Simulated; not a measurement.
# MoI3: one candidate structure

Aim: relax MoI3 from this start, ReO3 type (Pm-3m, No. 221), and see where it ends.

Method: DFT PBE, scalar-relativistic, plane waves, PAW.

## Step 1: The system as given

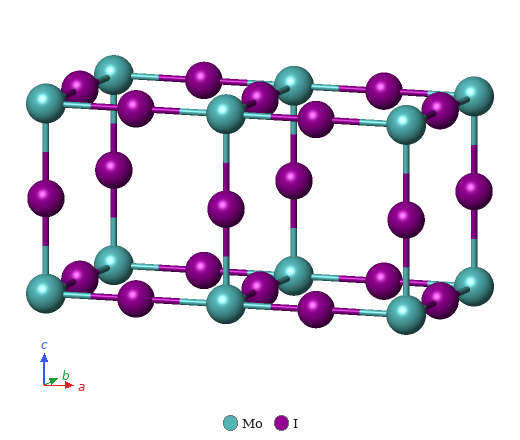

Start, viewed slightly off an axis; molybdenum teal, iodine purple. 2×1×1 cells are drawn. Atoms on the faces are drawn again on the opposite ones.

Structure file:

```
Mo I
1.0
     5.98727    0.00000    0.00000
     0.00000    5.98727    0.00000
     0.00000    0.00000    5.98727
Mo I
1 3
Direct
  0.00000 0.00000 0.00000
  0.50000 0.00000 0.00000
  0.00000 0.50000 0.00000
  0.00000 0.00000 0.50000
```

## Step 2: Quick check of gap, pressure and forces

input.yaml reads:

```yaml
crystal:
  lattice:
    - [5.9872676255, 0.0, 0.0]
    - [0.0, 5.9872676255, 0.0]
    - [0.0, 0.0, 5.9872676255]
  atoms:
    - { symbol: Mo, position: [0.0, 0.0, 0.0], spin: 1.0 }
    - { symbol: I, position: [0.5, 0.0, 0.0] }
    - { symbol: I, position: [0.0, 0.5, 0.0] }
    - { symbol: I, position: [0.0, 0.0, 0.5] }
basis:
  ecutwfc: 420
kpoints:
  mp_grid: { grid: [4, 4, 4] }
hamiltonian:
  xc: pbe
scf:
  occupations: { method: gaussian, width: 0.1 }
  lower_state_search: "off"
output:
  forces: true
  stress: true
  eigenvalues: true
  populations: true
magnetization:
  spin_polarized: true
```

On the command line:

```console
> dft run input.yaml --threads 1 --pin off --max-ram 2560MiB --backend cpu --events-out ev --progress --plain --runs-dir out
```

The log of the run, shortened:

```text
Warning: RAYON_NUM_THREADS=1 ignored (pool sized by the plan → 1); use --threads N
[...]
Pseudopotentials: kind: paw
Pseudopotential: Mo, paw, valence charge 14, recommended cutoff 420 eV (normal), Mo.paw
Pseudopotential: I, paw, valence charge 17, recommended cutoff 420 eV (normal), I.paw
Functional definition: PBE
[...]
Crystal: 4 atoms, lattice volume = 214.628 Å³
Basis set: ecut = 420 eV, 4169 PW (Γ), exchange–correlation on 90×90×90 points (8 copies of the dense FFT grid, shifted against one another)
Bands: 40, of which v1, the nominal top of the filled ones, is band 33 counted from 1 (32 counted from 0)
Symmetry: 48 space group operations
Space group: Pm-3m (ITA 221), of the structure as read, at distance tolerance 6.0e-5 Å
Magnetic group: BNS 221.92 (UNI 1594), of the structure as read, at distance tolerance 6.0e-5 Å
k-points: 10 of 64
[...]
Starting moments: Σ|m| = 1 μB on 1 of 4 sites
[...]
SCF iter   1: F=—  HF=-27493.143093 eV  |F-HF|=—  |Δ(HF+E_count)|=         —  Δρ=1.86e-2 (↑9.37e-3 ↓1.86e-2)  dr2=1.27e0  dr2_m=2.70e-1  M=2.381 μB ∫|m|=2.390 μB  β_m=1.00  ethr=1.98e-3  ⟨swp⟩=1.0  Hψ=4442  notcnv=0
[...]
spin-set hold released at iteration 7 (site moments contracting): the magnetisation degrees of freedom join the quasi-Newton model from the next iteration; the mixer history was flushed
[...]
SCF iter  13: F=-27493.577925 eV  HF=-27493.577925 eV  |F-HF|=2.62e-10  |Δ(HF+E_count)|=   3.57e-8  Δρ=8.41e-7 (↑8.41e-7 ↓7.59e-7)  dr2=1.58e-9  dr2_m=9.90e-10  M=3.002 μB ∫|m|=3.367 μB  ethr=2.88e-11  ⟨swp⟩=1.9  Hψ=2483  notcnv=0
[...]
SCF converged after 13 iterations
Magnetization: 3.0020 μB (34.0010 up, 30.9990 down)
Absolute magnetization: 3.3665 μB (∫|ρ↑−ρ↓|, with the PAW one-centre terms)
Spin contamination: 0.1495 ħ² per cell (⟨S²⟩ above its minimum at these occupations)
Per-site moments (μB) at R_I (Å): [(2.650669606203447, 1.234873947759375), (-0.03407884865588167, 1.234873947759375), (-0.03407884865588235, 1.234873947759375), (-0.03407884865588262, 1.234873947759375)]
Free energy (F): -27493.577925 eV
[...]
E sigma→0 (E₀):  -27493.558779 eV
Entropy (-TS):   -0.038292 eV (-9.573 meV/atom)
Fermi energy:    2.324462 eV
[...]
--- Forces (eV/Å), atoms counted from 1 ---
  atom   1  Mo    -0.00000000    -0.00000000    -0.00000000
  atom   2  I     -0.00000000    -0.00000000    -0.00000000
  atom   3  I      0.00000000     0.00000000    -0.00000000
  atom   4  I      0.00000000     0.00000000     0.00000000
[...]
--- Stress (GPa, compression-positive) ---
       -3.296333       0.000000       0.000000
        0.000000      -3.296333       0.000000
        0.000000       0.000000      -3.296333
  P = ⅓ Tr σ = -3.2963 GPa (-32.963 kbar)
--- Band table (eV; the first three rows and the last of 20) ---
[...]
--- Löwdin populations: 4 sites ---
  site symbol       q [e]    m [muB]
     0     Mo     13.4052     3.0932
     1      I     17.1483    -0.0461
     2      I     17.1483    -0.0461
     3      I     17.1483    -0.0461
  spilling = 0.002306 (of n_electrons = 65.000000)
```

Wall time 20 s (1 thread of Arm Neoverse V1, shared host); peak memory 0.53 GiB.

Per atom:

| atom | moment in the atom's sphere (μB) | Löwdin electrons |
| --- | --- | --- |
| Mo1 | 2.65 | 13.41 |
| I2 | -0.03 | 17.15 |
| I3 | -0.03 | 17.15 |
| I4 | -0.03 | 17.15 |

From the probe: pressure -3.3 GPa, largest force 0.00 eV/Å, gap on this mesh none (metal). By this gap the next run takes a mesh of 8×8×8.

## Step 3: The relaxation

input.yaml reads:

```yaml
crystal:
  lattice:
    - [5.9872676255, 0.0, 0.0]
    - [0.0, 5.9872676255, 0.0]
    - [0.0, 0.0, 5.9872676255]
  atoms:
    - { symbol: Mo, position: [0.0, 0.0, 0.0], spin: 2.92 }
    - { symbol: I, position: [0.5, 0.0, 0.0] }
    - { symbol: I, position: [0.0, 0.5, 0.0] }
    - { symbol: I, position: [0.0, 0.0, 0.5] }
basis:
  ecutwfc: 420
kpoints:
  mp_grid: { grid: [8, 8, 8] }
hamiltonian:
  xc: pbe
scf:
  occupations: { method: gaussian, width: 0.1 }
output:
  forces: true
  stress: true
  eigenvalues: true
  populations: true
magnetization:
  spin_polarized: true
relax:
  adjacent_minimum: "off"
  f_tol: 0.01
  max_steps: 80
  cell: { stress_tol: 0.05 }
```

On the command line:

```console
> dft run input.yaml --threads 1 --pin off --max-ram 2560MiB --backend cpu --events-out ev --progress --plain --runs-dir out
```

The log of the run:

```text
Warning: RAYON_NUM_THREADS=1 ignored (pool sized by the plan → 1); use --threads N
Engine: dft, aarch64-unknown-linux-gnu
[... 4 set-up lines as earlier in the session ...]
  parameter kappa = 0.804
  parameter beta = 0.06672455060314922
  exchange = pbe_x(kappa = kappa, mu = beta*pi^2/3)
  correlation = pbe_c(beta = beta)
Crystal: 4 atoms, lattice volume = 214.628 Å³
Basis set: ecut = 420 eV, 4169 PW (Γ), exchange–correlation on 90×90×90 points (8 copies of the dense FFT grid, shifted against one another)
Bands: 41, of which v1, the nominal top of the filled ones, is band 33 counted from 1 (32 counted from 0)
[... 2 set-up lines as earlier in the session ...]
Magnetic group: BNS 221.92 (UNI 1594), of the structure as read, at distance tolerance 6.0e-5 Å
k-points: 35 of 512
Non-local potential: Mo, projectors of the file, l = 0: 3, l = 1: 2, l = 2: 2, l = 3: 1
Non-local potential: I, projectors of the file, l = 0: 2, l = 1: 2, l = 2: 2, l = 3: 2
PAW form: soft (Blöchl's): semilocal exchange-correlation on the pseudo side does not see the compensation charge
PAW one-centre angular grid: Mo, 590 points (default); XC on 64 Gauss nodes
PAW one-centre angular grid: I, 590 points (default); XC on 64 Gauss nodes
Initial density: superposition of atomic densities (chi_scale 0.1, normalization cell, long waves kept (reshape's long-wave potential 0.01 eV rms))
Starting moments: Σ|m| = 2.92 μB on 1 of 4 sites
Initial wavefunctions: pseudopotential atomic-orbital guess
Functional: x = pbe(κ = 0.804, μ = 0.2195149727645171), c = pbe(β = 0.06672455060314922)
iter 1 solved again at ethr=8.61e-4 eV; its pass at ethr=3.10e-3 eV (dr2=5.59e-1 eV) is discarded
SCF iter   1: F=—  HF=-27493.355745 eV  |F-HF|=—  |Δ(HF+E_count)|=         —  Δρ=1.02e-2 (↑1.02e-2 ↓8.74e-3)  dr2=5.52e-1  dr2_m=7.87e-2  M=3.000 μB ∫|m|=3.152 μB  β_m=0.30  ethr=8.61e-4  ⟨swp⟩=1.6  Hψ=16263  notcnv=0
Mixer restart at iter 1: flushing history
preconditioner: auto → none  [metal: Δε(μ)=0.002 eV  Ē_g=8.188 eV  σ=0.100 eV  W_gap=0.01  n_scr=32 (ndim 8)  ℏωp=13.2 eV  f_vac=0.307  D(μ)=7.19/eV (n_scr^D=56)  sad-step TF]
SCF iter   2: F=—  HF=-27493.443476 eV  |F-HF|=—  |Δ(HF+E_count)|=   8.77e-2  Δρ=7.89e-3 (↑7.89e-3 ↓6.81e-3)  dr2=3.34e-1  dr2_m=4.98e-2  M=3.000 μB ∫|m|=3.179 μB  β_m=0.65  ethr=8.49e-4  ⟨swp⟩=2.0  Hψ=3429  notcnv=0
SCF iter   3: F=—  HF=-27493.505503 eV  |F-HF|=—  |Δ(HF+E_count)|=   6.20e-2  Δρ=3.40e-3 (↑3.40e-3 ↓1.16e-3)  dr2=1.05e-1  dr2_m=3.25e-3  M=3.004 μB ∫|m|=3.306 μB  β_m=0.56  ethr=5.14e-4  ⟨swp⟩=3.7  Hψ=6049  notcnv=0  defer=35
SCF iter   4: F=—  HF=-27493.524939 eV  |F-HF|=—  |Δ(HF+E_count)|=         —  Δρ=1.22e-3 (↑9.76e-4 ↓1.22e-3)  dr2=1.17e-3  dr2_m=2.19e-3  M=3.001 μB ∫|m|=3.327 μB  β_m=0.56  ethr=1.62e-4  ⟨swp⟩=2.2  Hψ=4625  notcnv=0  defer=130
Mixer restart at iter 4: flushing history
SCF iter   5: F=—  HF=-27493.526437 eV  |F-HF|=—  |Δ(HF+E_count)|=   1.50e-3  Δρ=1.15e-3 (↑1.15e-3 ↓3.74e-4)  dr2=3.81e-3  dr2_m=1.06e-3  M=3.002 μB ∫|m|=3.347 μB  β_m=0.56  ethr=1.80e-6  ⟨swp⟩=2.2  Hψ=5300  notcnv=0  defer=123
SCF iter   6: F=—  HF=-27493.528085 eV  |F-HF|=—  |Δ(HF+E_count)|=   1.65e-3  Δρ=4.65e-4 (↑2.37e-4 ↓4.65e-4)  dr2=7.36e-4  dr2_m=1.98e-4  M=3.001 μB ∫|m|=3.346 μB  β_m=0.53  ethr=1.80e-6  ⟨swp⟩=2.5  Hψ=5233  notcnv=0  defer=133
SCF iter   7: F=—  HF=-27493.528158 eV  |F-HF|=—  |Δ(HF+E_count)|=   7.32e-5  Δρ=2.11e-4 (↑1.04e-4 ↓2.11e-4)  dr2=1.46e-4  dr2_m=4.02e-5  M=3.001 μB ∫|m|=3.353 μB  β_m=0.70  ethr=1.13e-6  ⟨swp⟩=1.5  Hψ=2990  notcnv=0  defer=134
SCF iter   8: F=—  HF=-27493.528179 eV  |F-HF|=—  |Δ(HF+E_count)|=   2.12e-5  Δρ=5.33e-5 (↑2.82e-5 ↓5.33e-5)  dr2=7.29e-6  dr2_m=2.98e-6  M=3.001 μB ∫|m|=3.358 μB  β_m=0.76  ethr=2.24e-7  ⟨swp⟩=2.0  Hψ=4023  notcnv=0  defer=134
SCF iter   9: F=—  HF=-27493.528198 eV  |F-HF|=—  |Δ(HF+E_count)|=   1.94e-5  Δρ=8.59e-6 (↑4.20e-6 ↓8.59e-6)  dr2=2.55e-7  dr2_m=6.23e-8  M=3.001 μB ∫|m|=3.360 μB  β_m=0.78  ethr=1.12e-8  ⟨swp⟩=2.0  Hψ=4382  notcnv=0  defer=134
SCF iter  10: F=—  HF=-27493.528198 eV  |F-HF|=—  |Δ(HF+E_count)|=   3.27e-8  Δρ=1.41e-6 (↑1.41e-6 ↓9.61e-7)  dr2=2.03e-8  dr2_m=8.09e-10  M=3.001 μB ∫|m|=3.361 μB  β_m=0.80  ethr=3.92e-10  ⟨swp⟩=2.0  Hψ=4477  notcnv=0  defer=134
SCF iter  11: F=-27493.528198 eV  HF=-27493.528198 eV  |F-HF|=3.64e-12  |Δ(HF+E_count)|=  6.40e-10  Δρ=2.65e-7 (↑2.65e-7 ↓2.09e-7)  dr2=1.27e-10  dr2_m=9.23e-11  M=3.001 μB ∫|m|=3.361 μB  ethr=3.12e-11  ⟨swp⟩=11.2  Hψ=13235  notcnv=0
SCF 1 converged in 11 iterations: F = -27493.528198 eV  dr2 = 1.27e-10
relax step   1: F+E_penalty+E_count = -27493.52819847 eV  Δ(F+E_penalty+E_count) = +0.000e0 eV  max|allowed force component| = 1.216e-29 eV/Å  Δτ_max = 0.0000 Å  P = -3.340 GPa  Ω = 214.628 Å³  (11 SCF iters, dr2 threshold 1.00e-7 eV, accepted)
[... 19 lines left out ...]
relax step   2: F+E_penalty+E_count = -27493.93869858 eV  Δ(F+E_penalty+E_count) = -4.105e-1 eV  max|allowed force component| = 4.166e-30 eV/Å  Δτ_max = 0.0000 Å  P = -1.020 GPa  Ω = 187.049 Å³  energy of the carried Pulay correction = +2.265e-3 eV  (9 SCF iters, dr2 threshold 4.00e-7 eV, accepted)
[... 15 lines left out ...]
relax step   3: F+E_penalty+E_count = -27493.95718506 eV  Δ(F+E_penalty+E_count) = -1.849e-2 eV  max|allowed force component| = 1.964e-30 eV/Å  Δτ_max = 0.0000 Å  P = +0.543 GPa  Ω = 177.060 Å³  energy of the carried Pulay correction = +3.164e-3 eV  (8 SCF iters, dr2 threshold 4.00e-7 eV, accepted)
[... 12 lines left out ...]
relax step   4: F+E_penalty+E_count = -27493.96205882 eV  Δ(F+E_penalty+E_count) = -4.874e-3 eV  max|allowed force component| = 5.349e-30 eV/Å  Δτ_max = 0.0000 Å  P = -0.014 GPa  Ω = 180.252 Å³  energy of the carried Pulay correction = +2.872e-3 eV  (7 SCF iters, dr2 threshold 4.00e-7 eV, accepted)
[... 12 lines left out ...]
relax step   5: F+E_penalty+E_count = -27493.95930703 eV  Δ(F+E_penalty+E_count) = +2.752e-3 eV  max|allowed force component| = 1.970e-29 eV/Å  Δτ_max = 0.0000 Å  P = -0.019 GPa  Ω = 180.252 Å³  stress off target by 1.88e-2 GPa  SCF on the basis re-selected at this cell (its energy is not comparable with the rows above)  (7 SCF iters)
basis re-selected at this cell: Δ(F+E_penalty+E_count) = +2.752e-3 eV, ΔP = -0.005 GPa vs the last step (what re-selecting the basis moved, of the pressure what is left beyond the Pulay correction that the steps carried, after the strain that the cell walked since its last selection, with what the two solves' SCF thresholds leave and, on support functions, any second-order correction that the steps lacked; it is no measure of the basis error at this ecutwfc). The dense FFT grid was sized anew with the basis: this SCF ran on 40×40×40 points, the steps before it on 45×45×45, so part of this shift can come from that change (see relax.cell in the input reference). This SCF's stress stands 1.88e-2 GPa from its target on what of the cell is left free (relax.cell.stress_tol is 5.00e-2 GPa) and its largest allowed force component is 1.97e-29 eV/Å (relax.f_tol is 1.00e-2 eV/Å): within both
SCF converged after 7 iterations
Magnetization: 3.0000 μB (34.0000 up, 31.0000 down)
Absolute magnetization: 3.1638 μB (∫|ρ↑−ρ↓|, with the PAW one-centre terms)
Spin contamination: 0.0645 ħ² per cell (⟨S²⟩ above its minimum at these occupations)
Per-site moments (μB) at R_I (Å): [(2.3019563095962954, 1.1650744203267214), (0.03221902710446276, 1.1650744203267214), (0.032219027104463775, 1.1650744203267214), (0.032219027104463366, 1.1650744203267214)]
Free energy (F): -27493.959307 eV
Harris-Foulkes:  -27493.959307 eV  (|F-HF|=3.64e-12)
Internal energy: -27493.933825 eV  (E = F + TS)
E sigma→0 (E₀):  -27493.946566 eV
Entropy (-TS):   -0.025482 eV (-6.370 meV/atom)
Fermi energy:    4.298736 eV
--- Per-component energies (eV) ---
  E_band       = -1511.567976
  E_kinetic    = 1004.373886
  E_local      = -9317.238261  (includes V_loc(G=0)·N_el)
  E_nonlocal   = -125.059360
  E_hartree    = 4466.398393
  E_xc         = -563.829662
  E_vxc        = -609.568786  (∫ρ·V_xc dr)
  E_paw        = -17652.396617  (= ΣΔE_a)
  E_vpaw       = -1396.872205  (= ΣTr[D̂ρ^β])
  E_aug_tail   = 0.000008  (compensation charges beyond the density's cutoff)
  E_ewald      = -5306.182212
  E_smearing   = -0.025482  (= −TS)
  E_closure    = 0.000000  (closes the sum)
  Σ components = -27493.959307   (vs F -27493.959307, Δ=0.00e0)
--- Forces (eV/Å), atoms counted from 1 ---
  atom   1  Mo    -0.00000000    -0.00000000     0.00000000
  atom   2  I     -0.00000000    -0.00000000     0.00000000
  atom   3  I     -0.00000000     0.00000000    -0.00000000
  atom   4  I      0.00000000     0.00000000     0.00000000
  max |Σ_I F_I| component: 2.64e-29 eV/Å
--- Stress (GPa, compression-positive) ---
       -0.018793       0.000000       0.000000
        0.000000      -0.018793       0.000000
        0.000000       0.000000      -0.018793
  P = ⅓ Tr σ = -0.0188 GPa (-0.188 kbar)
--- Band table (eV; the first three rows and the last of 70) ---
  k-point 0 ↑: bands = ["-57.6063", "-40.3913", "-40.3911", "-40.3911", "-40.3303", "-40.3303", "-40.3303", "-40.3279", "-40.3279", "-40.3279", "-40.1867", "-40.1867", "-40.1862", "-40.1862", "-40.1862", "-40.1857", "-31.7754", "-31.7754", "-31.7754", "-8.5617", "-7.7503", "-7.7503", "0.6568", "0.6568", "0.6568", "2.7143", "2.7143", "2.7143", "2.9786", "2.9786", "2.9786", "3.3430", "3.3430", "3.3430", "3.7369", "3.7369", "6.3809", "8.6912", "10.5532", "10.5532", "11.7985"]
[... 3 lines left out ...]
--- Relaxed structure (4 steps of the walk, 4 accepted, 1 SCFs on fresh bases) ---
  F+E_penalty+E_count = -27493.95930703 eV   max|allowed force component| = 1.970e-29 eV/Å   (the final SCF, on the basis selected at the relaxed cell)
  cell:  # Å, volume = 180.2516 Å³
    - [5.648845674311375, 3.1216114515276446e-33, -3.851859888774472e-33]
    - [1.3240768367662245e-33, 5.648845674311375, 0.0]
    - [-2.8246972517679458e-33, 0.0, 5.648845674311375]
  atoms:
    - { symbol: Mo, position: [7.009202237092749e-47, -4.891204169797333e-47, -2.4379833868148698e-48] }
    - { symbol: I, position: [0.5, -4.460309748201856e-47, -9.793009897777805e-48] }
    - { symbol: I, position: [-1.1516408582845253e-46, 0.5, -1.4627900320889218e-47] }
    - { symbol: I, position: [-6.401806033612827e-47, 3.0931914220213657e-47, 0.5] }
--- Löwdin populations: 4 sites ---
  site symbol       q [e]    m [muB]
     0     Mo     13.5574     2.7523
     1      I     17.0918     0.0674
     2      I     17.0918     0.0674
     3      I     17.0918     0.0674
  spilling = 0.002571 (of n_electrons = 65.000000)
```

Wall time 4.3 min (1 thread of Arm Neoverse V1, shared host); peak memory 0.76 GiB.

Relaxation path:

```csv
step,E - E(step 1) (eV/cell),largest force component (eV/Å),pressure (GPa),volume (Å³)
1,0.0000,0.0000,-3.34,214.63
2,-0.4105,0.0000,-1.02,187.05
3,-0.4290,0.0000,0.54,177.06
4,-0.4339,0.0000,-0.01,180.25
5,-0.4311,0.0000,-0.02,180.25
```

Step 1 is the start. Step 5 repeats the geometry before it on a plane-wave basis chosen anew for that cell, so its energy need not be comparable with the rows above.

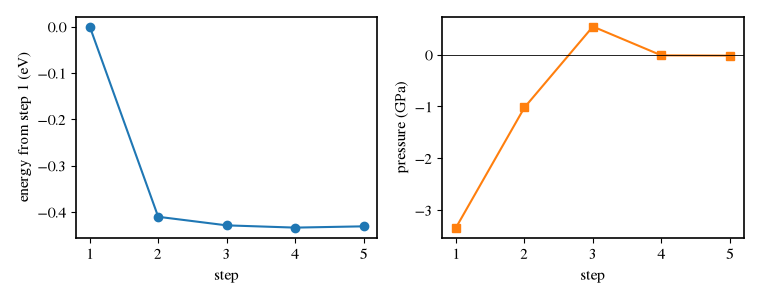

Energy and pressure along the relaxation.

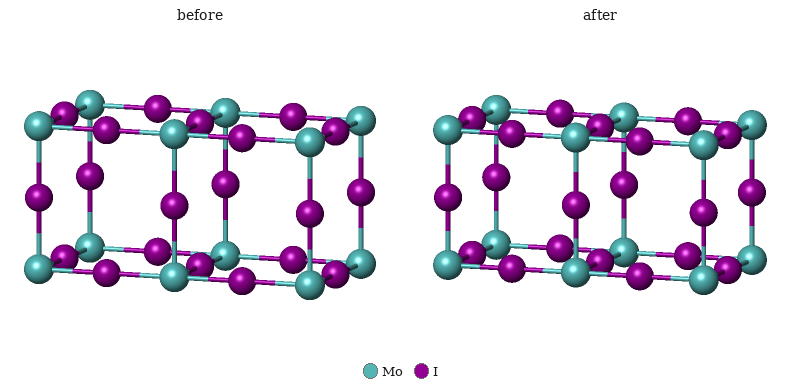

Before and after, at one scale.

|  | before | after | change |
| --- | --- | --- | --- |
| a (Å) | 5.987 | 5.649 | -5.7 % |
| b (Å) | 5.987 | 5.649 | -5.7 % |
| c (Å) | 5.987 | 5.649 | -5.7 % |
| volume (Å³/atom) | 53.66 | 45.06 | -16.0 % |
| shortest distance (Å) | 2.994 | 2.824 | -5.7 % |
| space group (0.01 Å) | Pm-3m | Pm-3m | same |

The run keeps the 48 symmetry operations of the start, so it could not have lowered the symmetry.

Per atom:

| atom | moment in the atom's sphere (μB) | Löwdin electrons |
| --- | --- | --- |
| Mo1 | 2.30 | 13.56 |
| I2 | 0.03 | 17.09 |
| I3 | 0.03 | 17.09 |
| I4 | 0.03 | 17.09 |

The Löwdin counts miss 0.17 of the 65 electrons, which the atomic orbitals do not span, so they are no charges.

## Step 4: Second relaxation

Changes to input.yaml since step 3:

```diff
@@ -2,7 +2,7 @@
   lattice:
-    - [5.9872676255, 0.0, 0.0]
-    - [0.0, 5.9872676255, 0.0]
-    - [0.0, 0.0, 5.9872676255]
+    - [5.6488456743, 0.0, 0.0]
+    - [0.0, 5.6488456743, 0.0]
+    - [0.0, 0.0, 5.6488456743]
   atoms:
-    - { symbol: Mo, position: [0.0, 0.0, 0.0], spin: 2.92 }
+    - { symbol: Mo, position: [0.0, 0.0, 0.0], spin: 2.53 }
     - { symbol: I, position: [0.5, 0.0, 0.0] }
```

On the command line:

```console
> dft run input.yaml --threads 1 --pin off --max-ram 2560MiB --backend cpu --events-out ev --progress --plain --runs-dir out
```

The log of the run, shortened:

```text
Warning: RAYON_NUM_THREADS=1 ignored (pool sized by the plan → 1); use --threads N
[...]
[... 4 set-up lines as earlier in the session ...]
[...]
Crystal: 4 atoms, lattice volume = 180.252 Å³
Basis set: ecut = 420 eV, 3575 PW (Γ), exchange–correlation on 80×80×80 points (8 copies of the dense FFT grid, shifted against one another)
Bands: 41, of which v1, the nominal top of the filled ones, is band 33 counted from 1 (32 counted from 0)
[... 1 set-up line as earlier in the session ...]
Space group: Pm-3m (ITA 221), of the structure as read, at distance tolerance 5.6e-5 Å
Magnetic group: BNS 221.92 (UNI 1594), of the structure as read, at distance tolerance 5.6e-5 Å
k-points: 35 of 512
[...]
Starting moments: Σ|m| = 2.53 μB on 1 of 4 sites
[...]
--- Stress (GPa, compression-positive) ---
       -0.018795       0.000000       0.000000
       -0.000000      -0.018795       0.000000
        0.000000       0.000000      -0.018795
  P = ⅓ Tr σ = -0.0188 GPa (-0.188 kbar)
--- Band table (eV; the first three rows and the last of 70) ---
[...]
--- Relaxed structure (1 steps of the walk, 1 accepted, 1 SCFs on fresh bases) ---
  F+E_penalty+E_count = -27493.95930703 eV   max|allowed force component| = 1.689e-29 eV/Å   (the final SCF, on the basis selected at the relaxed cell)
  cell:  # Å, volume = 180.2516 Å³
    - [5.6488456743, 0.0, 0.0]
    - [0.0, 5.6488456743, 0.0]
    - [0.0, 0.0, 5.6488456743]
  atoms:
    - { symbol: Mo, position: [0.0, 0.0, 0.0] }
    - { symbol: I, position: [0.5, 0.0, 0.0] }
    - { symbol: I, position: [0.0, 0.5, 0.0] }
    - { symbol: I, position: [0.0, 0.0, 0.5] }
--- Löwdin populations: 4 sites ---
  site symbol       q [e]    m [muB]
     0     Mo     13.5574     2.7523
     1      I     17.0918     0.0674
     2      I     17.0918     0.0674
     3      I     17.0918     0.0674
  spilling = 0.002571 (of n_electrons = 65.000000)
```

Run time: 84 s. Hardware: 1 thread of Arm Neoverse V1, shared host; peak memory 0.67 GiB.

The steps of the relaxation:

| step | energy from step 1 (eV/cell) | largest force component (eV/Å) | pressure (GPa) | volume (Å³) |
| --- | --- | --- | --- | --- |
| 1 | 0.0000 | 0.0000 | -0.02 | 180.25 |
| 2 | 0.0000 | 0.0000 | -0.02 | 180.25 |

Step 1 is the start. Step 2 repeats the geometry before it on a plane-wave basis chosen anew for that cell, so its energy need not be comparable with the rows above.

|  | before | after | change |
| --- | --- | --- | --- |
| a (Å) | 5.649 | 5.649 | 0.0 % |
| b (Å) | 5.649 | 5.649 | 0.0 % |
| c (Å) | 5.649 | 5.649 | 0.0 % |
| volume (Å³/atom) | 45.06 | 45.06 | 0.0 % |
| shortest distance (Å) | 2.824 | 2.824 | 0.0 % |
| space group (0.01 Å) | Pm-3m | Pm-3m | same |

The run keeps the 48 symmetry operations of the start, so it could not have lowered the symmetry.

Per atom:

| atom | moment in the atom's sphere (μB) | Löwdin electrons |
| --- | --- | --- |
| Mo1 | 2.30 | 13.56 |
| I2 | 0.03 | 17.09 |
| I3 | 0.03 | 17.09 |
| I4 | 0.03 | 17.09 |

The Löwdin counts miss 0.17 of the 65 electrons, which the atomic orbitals do not span, so they are no charges.

[end of part 1 of 2]
